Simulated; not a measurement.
# PrBiC: what a guessed cell relaxes into

The task: take a trial cell of PrBiC to zero force and stress.

Method: DFT PBE, scalar-relativistic, plane waves, PAW; 4f electrons in the core of a trivalent norm-conserving potential.

### Step 1. The starting structure

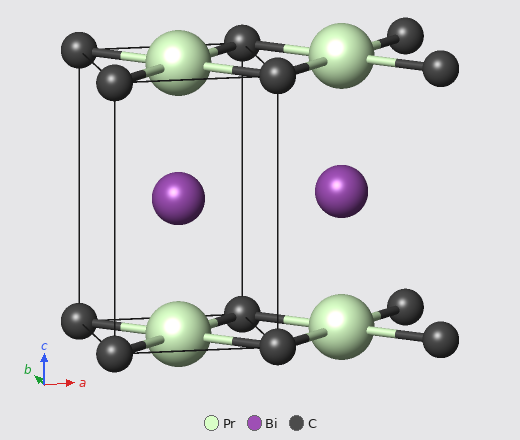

Start, viewed slightly off an axis; praseodymium light green, bismuth purple, carbon dark grey. 2×1×1 cells are drawn. Atoms on the faces are drawn again on the opposite ones.

As a file:

```
Pr Bi C
1.0
     3.79210    0.00000    0.00000
     0.00000    3.79210    0.00000
     0.00000    0.00000    6.28643
Pr Bi C
1 1 1
Direct
  0.50000 0.50000 0.00000
  0.50000 0.50000 0.50000
  0.00000 0.00000 0.00000
```

Recipe of the guess: random cell by space group and Wyckoff sites (P4/mmm, No. 123). The dimensions are guesses.

### Step 2. A first look at the guess

input.yaml reads:

```yaml
crystal:
  lattice:
    - [3.7921047, 0.0, 0.0]
    - [0.0, 3.7921047, 0.0]
    - [0.0, 0.0, 6.28643487]
  atoms:
    - { symbol: Pr, position: [0.5, 0.5, 0.0] }
    - { symbol: Bi, position: [0.5, 0.5, 0.5] }
    - { symbol: C, position: [0.0, 0.0, 0.0] }
basis:
  ecutwfc: 660
kpoints:
  mp_grid: { grid: [4, 4, 4] }
hamiltonian:
  xc: pbe
  pseudopotentials:
    kind: paw
    paw: { Pr: "pseudopotentials/pbe/nc/lanthanide_3plus/Pr.nc.paw" }
scf:
  occupations: { method: gaussian, width: 0.1 }
  lower_state_search: "off"
output:
  forces: true
  stress: true
  eigenvalues: true
```

Launch:

```console
$ dft run input.yaml --threads 1 --pin off --max-ram 2560MiB --backend cpu --events-out ev --progress --plain --runs-dir out
```

Log (excerpt; [...] marks lines left out):

```text
Warning: RAYON_NUM_THREADS=1 ignored (pool sized by the plan → 1); use --threads N
Pr: read from a norm-conserving record beside PAW files; such a site has no one-centre terms, and under a hybrid no exact exchange with its core (scaled_semilocal), whatever hamiltonian.pseudopotentials.frozen_core_exchange says
[...]
Pseudopotentials: kind: paw
Pseudopotential: Pr, nc, valence charge 11, recommended cutoff 653.07327 eV (normal), <dir>
Pseudopotential: Bi, paw, valence charge 15, recommended cutoff 420 eV (normal), Bi.paw
Pseudopotential: C, paw, valence charge 4, recommended cutoff 420 eV (normal), C.paw
Functional definition: PBE
[...]
Crystal: 3 atoms, lattice volume = 90.399 Å³
[...]
Free energy (F): -13647.299816 eV
[...]
E sigma→0 (E₀):  -13647.293653 eV
Entropy (-TS):   -0.012326 eV (-4.109 meV/atom)
Fermi energy:    7.527696 eV
[...]
--- Forces (eV/Å), atoms counted from 1 ---
  atom   1  Pr     0.00000000     0.00000000     0.00000000
  atom   2  Bi     0.00000000    -0.00000000     0.00000000
  atom   3  C     -0.00000000     0.00000000     0.00000000
[...]
--- Stress (GPa, compression-positive) ---
       -6.750762       0.000000       0.000000
        0.000000      -6.750762       0.000000
        0.000000       0.000000       4.005473
  P = ⅓ Tr σ = -3.1654 GPa (-31.654 kbar)
--- Band table (eV; the first three rows and the last of 18) ---
  k-point 0: bands = ["-27.8818", "-14.9524", "-14.8882", "-14.8714", "-14.8276", "-14.8276", "-10.1096", "-9.5774", "-9.5774", "-3.3290", "-1.1713", "5.8291", "8.3419", "8.3419", "8.4246", "8.8288", "9.8812", "9.8812", "11.0701"]
[...]
```

Wall time 4.1 s (1 thread of Arm Neoverse V1, shared host); peak memory 0.36 GiB.

Read-out: pressure -3.2 GPa, largest force 0.00 eV/Å, gap on this mesh none (metal). A guess like this is first relaxed loosely on the coarse mesh.

### Step 3. A loose first relaxation

Edit input.yaml of step 2 so:

```diff
@@ -25 +25,6 @@
   eigenvalues: true
+relax:
+  adjacent_minimum: "off"
+  f_tol: 0.04
+  max_steps: 70
+  cell: { stress_tol: 0.4 }
```

Launch:

```console
$ dft run input.yaml --threads 1 --pin off --max-ram 2560MiB --backend cpu --events-out ev --progress --plain --runs-dir out
```

Log:

```text
Warning: RAYON_NUM_THREADS=1 ignored (pool sized by the plan → 1); use --threads N
Pr: read from a norm-conserving record beside PAW files; such a site has no one-centre terms, and under a hybrid no exact exchange with its core (scaled_semilocal), whatever hamiltonian.pseudopotentials.frozen_core_exchange says
Engine: dft, aarch64-unknown-linux-gnu
[... 5 set-up lines as earlier in the session ...]
  parameter kappa = 0.804
  parameter beta = 0.06672455060314922
  exchange = pbe_x(kappa = kappa, mu = beta*pi^2/3)
  correlation = pbe_c(beta = beta)
Crystal: 3 atoms, lattice volume = 90.399 Å³
Basis set: ecut = 660 eV, 3459 PW (Γ), exchange–correlation on 64×64×108 points (8 copies of the dense FFT grid, shifted against one another)
Bands: 19, of which v1, the nominal top of the filled ones, is band 15 counted from 1 (14 counted from 0)
Symmetry: 16 space group operations
Space group: P4/mmm (ITA 123), of the structure as read, at distance tolerance 4.5e-5 Å
k-points: 18 of 64
Non-local potential: Pr, projectors of the file, l = 0: 2, l = 1: 2, l = 2: 2, l = 3: 1
Non-local potential: Bi, projectors of the file, l = 0: 2, l = 1: 2, l = 2: 2, l = 3: 2
Non-local potential: C, projectors of the file, l = 0: 2, l = 1: 2, l = 2: 1
PAW form: soft (Blöchl's): semilocal exchange-correlation on the pseudo side does not see the compensation charge
PAW one-centre angular grid: Bi, 590 points (default); XC on 64 Gauss nodes
PAW one-centre angular grid: C, 110 points (default); XC on 64 Gauss nodes
Initial density: superposition of atomic densities (chi_scale 0.1, normalization cell, long waves kept (reshape's long-wave potential 0.01 eV rms))
Initial wavefunctions: pseudopotential atomic-orbital guess
Functional: x = pbe(κ = 0.804, μ = 0.2195149727645171), c = pbe(β = 0.06672455060314922)
SCF iter   1: F=—  HF=-13651.959085 eV  |F-HF|=—  |Δ(HF+E_count)|=         —  Δρ=7.50e-2  dr2=2.69e1  ethr=3.10e-3  ⟨swp⟩=5.2  Hψ=1447  notcnv=0
preconditioner: auto → Kerker (q_TF=auto, 2.270 Å⁻¹)  [metal: Δε(μ)=0.116 eV  Ē_g=14.862 eV  σ=0.100 eV  W_gap=0.47  n_scr=16 (ndim 8)  ℏωp=20.7 eV  f_vac=0.000  D(μ)=1.04/eV (n_scr^D=2)]
SCF iter   2: F=—  HF=-13648.524540 eV  |F-HF|=—  |Δ(HF+E_count)|=    3.43e0  Δρ=4.18e-2  dr2=6.59e0  ethr=3.10e-3  ⟨swp⟩=3.3  Hψ=761  notcnv=0  defer=2
SCF iter   3: F=—  HF=-13647.442481 eV  |F-HF|=—  |Δ(HF+E_count)|=    1.08e0  Δρ=1.39e-2  dr2=1.10e0  ethr=3.10e-3  ⟨swp⟩=2.9  Hψ=675  notcnv=0  defer=2
SCF iter   4: F=—  HF=-13647.312089 eV  |F-HF|=—  |Δ(HF+E_count)|=   1.30e-1  Δρ=7.63e-3  dr2=1.38e-1  ethr=3.10e-3  ⟨swp⟩=2.3  Hψ=478  notcnv=0  defer=2
SCF iter   5: F=—  HF=-13647.308321 eV  |F-HF|=—  |Δ(HF+E_count)|=   3.77e-3  Δρ=3.71e-3  dr2=8.25e-2  ethr=4.61e-4  ⟨swp⟩=1.8  Hψ=506  notcnv=0  defer=4
SCF iter   6: F=—  HF=-13647.302281 eV  |F-HF|=—  |Δ(HF+E_count)|=   6.04e-3  Δρ=2.07e-3  dr2=2.46e-2  ethr=2.75e-4  ⟨swp⟩=1.0  Hψ=344  notcnv=0  defer=4
SCF iter   7: F=—  HF=-13647.299952 eV  |F-HF|=—  |Δ(HF+E_count)|=   2.33e-3  Δρ=7.18e-4  dr2=2.49e-3  ethr=8.22e-5  ⟨swp⟩=1.0  Hψ=336  notcnv=0  defer=4
SCF iter   8: F=—  HF=-13647.299783 eV  |F-HF|=—  |Δ(HF+E_count)|=   1.69e-4  Δρ=1.04e-4  dr2=2.45e-5  ethr=8.30e-6  ⟨swp⟩=1.1  Hψ=338  notcnv=0  defer=4
SCF iter   9: F=—  HF=-13647.299817 eV  |F-HF|=—  |Δ(HF+E_count)|=   3.33e-5  Δρ=4.48e-5  dr2=4.85e-6  ethr=8.17e-8  ⟨swp⟩=2.0  Hψ=580  notcnv=0  defer=4
SCF iter  10: F=—  HF=-13647.299816 eV  |F-HF|=—  |Δ(HF+E_count)|=   1.58e-7  Δρ=1.20e-5  dr2=3.83e-7  ethr=1.62e-8  ⟨swp⟩=1.1  Hψ=337  notcnv=0  defer=4
SCF iter  11: F=-13647.299816 eV  HF=-13647.299816 eV  |F-HF|=1.84e-8  |Δ(HF+E_count)|=   4.35e-8  Δρ=3.17e-6  dr2=3.15e-8  ethr=3.33e-10  ⟨swp⟩=7.2  Hψ=1700  notcnv=0
SCF 1 converged in 11 iterations: F = -13647.299816 eV  dr2 = 3.15e-8
relax step   1: F+E_penalty+E_count = -13647.29981637 eV  Δ(F+E_penalty+E_count) = +0.000e0 eV  max|allowed force component| = 5.808e-29 eV/Å  Δτ_max = 0.0000 Å  P = -3.165 GPa  Ω = 90.399 Å³  (11 SCF iters, dr2 threshold 1.00e-7 eV, accepted)
Crystal: 3 atoms, lattice volume = 83.619 Å³
Basis set: ecut = 660 eV, 3235 PW (Γ), exchange–correlation on 64×64×108 points (8 copies of the dense FFT grid, shifted against one another)
Initial density: handed on by an earlier stage of this run
Initial wavefunctions: those handed on with the density
SCF iter   1: F=—  HF=-13647.774018 eV  |F-HF|=—  |Δ(HF+E_count)|=         —  Δρ=2.73e-2  dr2=2.55e0  ethr=3.10e-3  ⟨swp⟩=7.9  Hψ=1918  notcnv=0
preconditioner: auto → Kerker (q_TF=auto, 2.300 Å⁻¹)  [metal: Δε(μ)=0.025 eV  Ē_g=6.334 eV  σ=0.100 eV  W_gap=0.14  n_scr=16 (ndim 8)  ℏωp=14.1 eV  f_vac=0.000  D(μ)=1.96/eV (n_scr^D=16)]
SCF iter   2: F=—  HF=-13647.599858 eV  |F-HF|=—  |Δ(HF+E_count)|=   1.74e-1  Δρ=1.05e-2  dr2=4.23e-1  ethr=3.10e-3  ⟨swp⟩=1.1  Hψ=489  notcnv=0
SCF iter   3: F=—  HF=-13647.563607 eV  |F-HF|=—  |Δ(HF+E_count)|=   3.63e-2  Δρ=1.45e-3  dr2=3.71e-3  ethr=1.41e-3  ⟨swp⟩=1.2  Hψ=340  notcnv=0  defer=1
SCF iter   4: F=—  HF=-13647.563745 eV  |F-HF|=—  |Δ(HF+E_count)|=   1.38e-4  Δρ=6.00e-4  dr2=4.93e-4  ethr=1.24e-5  ⟨swp⟩=1.8  Hψ=456  notcnv=0  defer=2
SCF iter   5: F=—  HF=-13647.563868 eV  |F-HF|=—  |Δ(HF+E_count)|=   1.22e-4  Δρ=2.10e-4  dr2=8.85e-5  ethr=1.64e-6  ⟨swp⟩=2.0  Hψ=421  notcnv=0  defer=2
SCF iter   6: F=—  HF=-13647.563894 eV  |F-HF|=—  |Δ(HF+E_count)|=   2.66e-5  Δρ=6.06e-5  dr2=4.85e-6  ethr=2.95e-7  ⟨swp⟩=2.1  Hψ=439  notcnv=0  defer=4
SCF iter   7: F=—  HF=-13647.563896 eV  |F-HF|=—  |Δ(HF+E_count)|=   1.57e-6  Δρ=1.93e-5  dr2=1.10e-6  ethr=1.62e-8  ⟨swp⟩=2.2  Hψ=562  notcnv=0  defer=4
SCF iter   8: F=-13647.563896 eV  HF=-13647.563896 eV  |F-HF|=5.73e-8  |Δ(HF+E_count)|=   1.24e-8  Δρ=4.86e-6  dr2=9.72e-8  ethr=1.00e-9  ⟨swp⟩=6.6  Hψ=1482  notcnv=0
SCF 2 converged in 8 iterations: F = -13647.563896 eV  dr2 = 9.72e-8
relax step   2: F+E_penalty+E_count = -13647.56389570 eV  Δ(F+E_penalty+E_count) = -2.641e-1 eV  max|allowed force component| = 3.678e-29 eV/Å  Δτ_max = 0.0000 Å  P = +0.666 GPa  Ω = 83.619 Å³  energy of the carried Pulay correction = +1.217e-4 eV  (8 SCF iters, dr2 threshold 3.00e-7 eV, accepted)
Crystal: 3 atoms, lattice volume = 85.689 Å³
Basis set: ecut = 660 eV, 3317 PW (Γ), exchange–correlation on 64×64×108 points (8 copies of the dense FFT grid, shifted against one another)
iter 1 solved again at ethr=1.46e-4 eV; its pass at ethr=3.10e-3 eV (dr2=4.37e-2 eV) is discarded
SCF iter   1: F=—  HF=-13647.604544 eV  |F-HF|=—  |Δ(HF+E_count)|=         —  Δρ=4.00e-3  dr2=4.54e-2  ethr=1.46e-4  ⟨swp⟩=1.9  Hψ=2402  notcnv=0
preconditioner: auto → none  [insulator: Δε(μ)=0.277 eV  Ē_g=6.279 eV  σ=0.100 eV  W_gap=0.66  n_scr=16 (ndim 8)  ℏωp=13.9 eV  f_vac=0.000  D(μ)=1.23/eV (n_scr^D=2)  ε∞_Penn≈5.9]
SCF iter   2: F=—  HF=-13647.598741 eV  |F-HF|=—  |Δ(HF+E_count)|=   5.80e-3  Δρ=2.54e-3  dr2=3.58e-2  ethr=1.46e-4  ⟨swp⟩=2.2  Hψ=517  notcnv=0
SCF iter   3: F=—  HF=-13647.594265 eV  |F-HF|=—  |Δ(HF+E_count)|=   4.48e-3  Δρ=9.50e-4  dr2=9.40e-4  ethr=1.19e-4  ⟨swp⟩=1.6  Hψ=388  notcnv=0
SCF iter   4: F=—  HF=-13647.594059 eV  |F-HF|=—  |Δ(HF+E_count)|=   2.06e-4  Δρ=2.86e-4  dr2=3.90e-5  ethr=3.13e-6  ⟨swp⟩=2.2  Hψ=632  notcnv=0
SCF iter   5: F=—  HF=-13647.594099 eV  |F-HF|=—  |Δ(HF+E_count)|=   3.97e-5  Δρ=5.64e-5  dr2=4.29e-6  ethr=1.30e-7  ⟨swp⟩=2.0  Hψ=592  notcnv=0
SCF iter   6: F=-13647.594098 eV  HF=-13647.594098 eV  |F-HF|=1.45e-9  |Δ(HF+E_count)|=   7.68e-7  Δρ=1.40e-5  dr2=1.40e-7  ethr=1.00e-9  ⟨swp⟩=5.1  Hψ=1809  notcnv=0
SCF 3 converged in 6 iterations: F = -13647.594098 eV  dr2 = 1.40e-7
relax step   3: F+E_penalty+E_count = -13647.59409782 eV  Δ(F+E_penalty+E_count) = -3.020e-2 eV  max|allowed force component| = 3.376e-28 eV/Å  Δτ_max = 0.0000 Å  P = -0.042 GPa  Ω = 85.689 Å³  energy of the carried Pulay correction = +8.746e-5 eV  (6 SCF iters, dr2 threshold 3.00e-7 eV, accepted)
Crystal: 3 atoms, lattice volume = 85.510 Å³
Basis set: ecut = 660 eV, 3315 PW (Γ), exchange–correlation on 64×64×108 points (8 copies of the dense FFT grid, shifted against one another)
iter 1 solved again at ethr=2.76e-6 eV; its pass at ethr=3.10e-3 eV (dr2=8.29e-4 eV) is discarded
SCF iter   1: F=—  HF=-13647.596009 eV  |F-HF|=—  |Δ(HF+E_count)|=         —  Δρ=7.68e-4  dr2=9.05e-4  ethr=2.76e-6  ⟨swp⟩=2.5  Hψ=2221  notcnv=0
preconditioner: auto → none  [insulator: Δε(μ)=0.168 eV  Ē_g=6.242 eV  σ=0.100 eV  W_gap=0.54  n_scr=16 (ndim 8)  ℏωp=13.9 eV  f_vac=0.000  D(μ)=0.98/eV (n_scr^D=2)  ε∞_Penn≈6.0]
SCF iter   2: F=—  HF=-13647.595822 eV  |F-HF|=—  |Δ(HF+E_count)|=   1.87e-4  Δρ=2.62e-4  dr2=2.62e-4  ethr=2.76e-6  ⟨swp⟩=2.0  Hψ=434  notcnv=0
SCF iter   3: F=—  HF=-13647.595848 eV  |F-HF|=—  |Δ(HF+E_count)|=   2.54e-5  Δρ=1.33e-4  dr2=4.96e-5  ethr=8.75e-7  ⟨swp⟩=2.1  Hψ=437  notcnv=0
SCF iter   4: F=—  HF=-13647.595841 eV  |F-HF|=—  |Δ(HF+E_count)|=   6.93e-6  Δρ=6.06e-5  dr2=4.69e-6  ethr=1.65e-7  ⟨swp⟩=2.1  Hψ=475  notcnv=0
iter 5 did not close the SCF: its close was put off for the readings that it lacked (scf_convergence_deferred on its scf_iter line)
SCF iter   5: F=-13647.595841 eV  HF=-13647.595841 eV  |F-HF|=7.03e-8  |Δ(HF+E_count)|=   7.25e-8  Δρ=1.57e-5  dr2=2.13e-7  ethr=1.56e-8  ⟨swp⟩=2.1  Hψ=464  notcnv=0
SCF iter   6: F=-13647.595841 eV  HF=-13647.595841 eV  |F-HF|=3.52e-9  |Δ(HF+E_count)|=   2.12e-8  Δρ=3.44e-6  dr2=5.07e-9  ethr=7.11e-10  ⟨swp⟩=3.9  Hψ=1419  notcnv=0
the search or the solves at the SCF's close seem to have found levels that the self-consistency loop had missed (the run counts 1). By its estimate they hold under 1e-12 electrons; where the run keeps them, the occupations were computed again with them
SCF 4 converged in 6 iterations: F = -13647.595841 eV  dr2 = 5.07e-9
relax step   4: F+E_penalty+E_count = -13647.59584075 eV  Δ(F+E_penalty+E_count) = -1.743e-3 eV  max|allowed force component| = 1.078e-29 eV/Å  Δτ_max = 0.0000 Å  P = -0.103 GPa  Ω = 85.510 Å³  energy of the carried Pulay correction = +9.010e-5 eV  (6 SCF iters, dr2 threshold 3.00e-7 eV, accepted)
Basis set: ecut = 660 eV, 3315 PW (Γ), exchange–correlation on 64×64×120 points (8 copies of the dense FFT grid, shifted against one another)
Initial wavefunctions: pseudopotential atomic-orbital guess (no wavefunctions were taken with the density)
iter 1 solved again at ethr=1.99e-7 eV; its pass at ethr=3.10e-3 eV (dr2=5.97e-5 eV) is discarded
SCF iter   1: F=—  HF=-13647.595376 eV  |F-HF|=—  |Δ(HF+E_count)|=         —  Δρ=1.87e-4  dr2=4.64e-7  ethr=1.99e-7  ⟨swp⟩=3.7  Hψ=2597  notcnv=0
preconditioner: auto → none  [insulator: Δε(μ)=0.185 eV  Ē_g=6.247 eV  σ=0.100 eV  W_gap=0.55  n_scr=16 (ndim 8)  ℏωp=13.9 eV  f_vac=0.000  D(μ)=0.99/eV (n_scr^D=2)  ε∞_Penn≈6.0]
SCF iter   2: F=—  HF=-13647.595664 eV  |F-HF|=—  |Δ(HF+E_count)|=   2.87e-4  Δρ=9.37e-5  dr2=1.19e-7  ethr=1.55e-9  ⟨swp⟩=2.1  Hψ=572  notcnv=0
SCF iter   3: F=—  HF=-13647.595754 eV  |F-HF|=—  |Δ(HF+E_count)|=   9.07e-5  Δρ=6.94e-6  dr2=4.74e-8  ethr=3.95e-10  ⟨swp⟩=3.0  Hψ=640  notcnv=0
SCF iter   4: F=—  HF=-13647.595755 eV  |F-HF|=—  |Δ(HF+E_count)|=   2.77e-7  Δρ=2.00e-6  dr2=4.91e-9  ethr=1.58e-10  ⟨swp⟩=2.1  Hψ=443  notcnv=0
iter 5 did not close the SCF: its close was put off for the readings that it lacked (scf_convergence_deferred on its scf_iter line)
SCF iter   5: F=-13647.595755 eV  HF=-13647.595755 eV  |F-HF|=1.46e-11  |Δ(HF+E_count)|=   2.51e-8  Δρ=4.79e-7  dr2=1.36e-10  ethr=1.64e-11  ⟨swp⟩=1.3  Hψ=348  notcnv=0
SCF iter   6: F=-13647.595755 eV  HF=-13647.595755 eV  |F-HF|=1.82e-12  |Δ(HF+E_count)|=  7.64e-11  Δρ=9.33e-8  dr2=5.65e-12  ethr=1.00e-12  ⟨swp⟩=2.6  Hψ=1261  notcnv=0
SCF 5 converged in 6 iterations: F = -13647.595755 eV  dr2 = 5.65e-12
relax step   5: F+E_penalty+E_count = -13647.59575453 eV  Δ(F+E_penalty+E_count) = +8.623e-5 eV  max|allowed force component| = 4.096e-29 eV/Å  Δτ_max = 0.0000 Å  P = -0.101 GPa  Ω = 85.510 Å³  stress off target by 1.06e-1 GPa  SCF on the basis re-selected at this cell (its energy is not comparable with the rows above)  (6 SCF iters)
basis re-selected at this cell: Δ(F+E_penalty+E_count) = +8.623e-5 eV, ΔP = +0.002 GPa vs the last step (what re-selecting the basis moved, of the pressure what is left beyond the Pulay correction that the steps carried, after the strain that the cell walked since its last selection, with what the two solves' SCF thresholds leave and, on support functions, any second-order correction that the steps lacked; it is no measure of the basis error at this ecutwfc). The dense FFT grid was sized anew with the basis: this SCF ran on 32×32×60 points, the steps before it on 32×32×54, so part of this shift can come from that change (see relax.cell in the input reference). This SCF's stress stands 1.06e-1 GPa from its target on what of the cell is left free (relax.cell.stress_tol is 4.00e-1 GPa) and its largest allowed force component is 4.10e-29 eV/Å (relax.f_tol is 4.00e-2 eV/Å): within both
SCF converged after 6 iterations
Free energy (F): -13647.595755 eV
Harris-Foulkes:  -13647.595755 eV  (|F-HF|=1.82e-12)
Internal energy: -13647.590804 eV  (E = F + TS)
E sigma→0 (E₀):  -13647.593279 eV
Entropy (-TS):   -0.004950 eV (-1.650 meV/atom)
Fermi energy:    8.116066 eV
--- Per-component energies (eV) ---
  E_band       = -198.905600
  E_kinetic    = 617.373837
  E_local      = -2183.718594  (includes V_loc(G=0)·N_el)
  E_nonlocal   = 649.952722
  E_hartree    = 691.736982
  E_xc         = -429.991446
  E_vxc        = -374.555600  (∫ρ·V_xc dr)
  E_paw        = -10761.345724  (= ΣΔE_a)
  E_vpaw       = -291.431970  (= ΣTr[D̂ρ^β])
  E_aug_tail   = -0.000035  (compensation charges beyond the density's cutoff)
  E_ewald      = -2231.598547
  E_smearing   = -0.004950  (= −TS)
  E_closure    = 0.000000  (closes the sum)
  Σ components = -13647.595755   (vs F -13647.595755, Δ=0.00e0)
--- Forces (eV/Å), atoms counted from 1 ---
  atom   1  Pr     0.00000000     0.00000000     0.00000000
  atom   2  Bi     0.00000000    -0.00000000     0.00000000
  atom   3  C      0.00000000     0.00000000     0.00000000
  max |Σ_I F_I| component: 6.65e-29 eV/Å
--- Stress (GPa, compression-positive) ---
       -0.105676       0.000000       0.000000
        0.000000      -0.105676       0.000000
        0.000000       0.000000      -0.093088
  P = ⅓ Tr σ = -0.1015 GPa (-1.015 kbar)
--- Band table (eV; the first three rows and the last of 18) ---
  k-point 0: bands = ["-27.0049", "-14.3579", "-14.2396", "-14.2348", "-14.1824", "-14.1824", "-9.2125", "-8.6414", "-8.6414", "-2.9284", "-0.7660", "6.1197", "8.8114", "9.2601", "9.3434", "9.3434", "10.8890", "11.1501", "11.1501"]
  k-point 1: bands = ["-27.0048", "-14.3579", "-14.2399", "-14.2396", "-14.1825", "-14.1825", "-9.2142", "-8.6409", "-8.6409", "-2.8308", "-0.7928", "5.8683", "8.3541", "8.8142", "9.3541", "9.3541", "10.8442", "10.8442", "12.7617"]
  k-point 2: bands = ["-27.0046", "-14.3579", "-14.2449", "-14.2396", "-14.1826", "-14.1826", "-9.2160", "-8.6404", "-8.6404", "-2.7270", "-0.8237", "5.5896", "7.9768", "8.8171", "9.3665", "9.3665", "10.6286", "10.6286", "13.5052"]
  k-point 17: bands = ["-26.8563", "-14.3037", "-14.2127", "-14.2127", "-14.1910", "-14.1854", "-9.3938", "-9.3938", "-9.0040", "-0.7797", "-0.6895", "6.3422", "6.3422", "7.6362", "8.3649", "8.9617", "8.9617", "10.7679", "10.7679"]
--- Relaxed structure (4 steps of the walk, 4 accepted, 1 SCFs on fresh bases) ---
  F+E_penalty+E_count = -13647.59575453 eV   max|allowed force component| = 4.096e-29 eV/Å   (the final SCF, on the basis selected at the relaxed cell)
  cell:  # Å, volume = 85.5102 Å³
    - [3.586339904308555, 0.0, 0.0]
    - [0.0, 3.5863399043085553, 0.0]
    - [0.0, 0.0, 6.648364472839944]
  atoms:
    - { symbol: Pr, position: [0.5, 0.5, 0.0] }
    - { symbol: Bi, position: [0.5, 0.5, 0.5] }
    - { symbol: C, position: [2.3310847715211033e-35, 3.653686060327403e-36, 0.0] }
```

Wall time 20 s (1 thread of Arm Neoverse V1, shared host); peak memory 0.38 GiB.

Relaxation path:

| step | energy from step 1 (eV/cell) | largest force component (eV/Å) | pressure (GPa) | volume (Å³) |
| --- | --- | --- | --- | --- |
| 1 | 0.0000 | 0.0000 | -3.17 | 90.40 |
| 2 | -0.2641 | 0.0000 | 0.67 | 83.62 |
| 3 | -0.2943 | 0.0000 | -0.04 | 85.69 |
| 4 | -0.2960 | 0.0000 | -0.10 | 85.51 |
| 5 | -0.2959 | 0.0000 | -0.10 | 85.51 |

Step 1 is the start. Step 5 repeats the geometry before it on a plane-wave basis chosen anew for that cell, so its energy need not be comparable with the rows above.

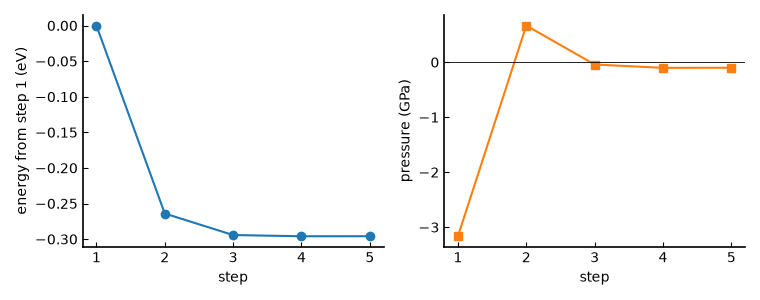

Energy and pressure along the relaxation.

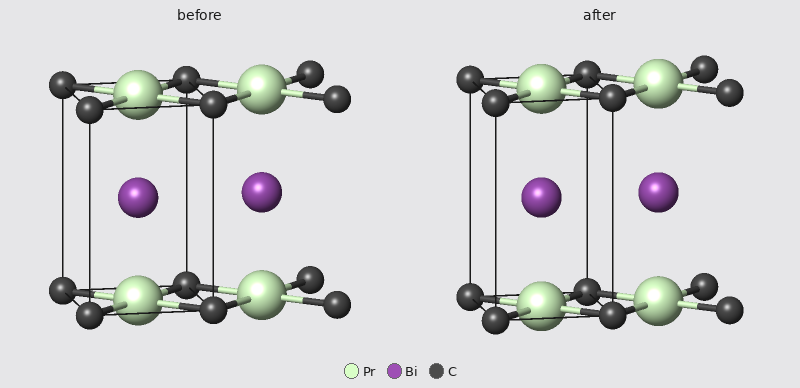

The structure before (left) and after (right) the relaxation, drawn at the same scale.

|  | before | after | change |
| --- | --- | --- | --- |
| a (Å) | 3.792 | 3.586 | -5.4 % |
| b (Å) | 3.792 | 3.586 | -5.4 % |
| c (Å) | 6.286 | 6.648 | +5.8 % |
| volume (Å³/atom) | 30.13 | 28.50 | -5.4 % |
| shortest distance (Å) | 2.681 | 2.536 | -5.4 % |
| space group (0.01 Å) | P4/mmm | P4/mmm | same |

The run keeps the 16 symmetry operations of the start, so it could not have lowered the symmetry.

(Part 1 of 3 ends here.)
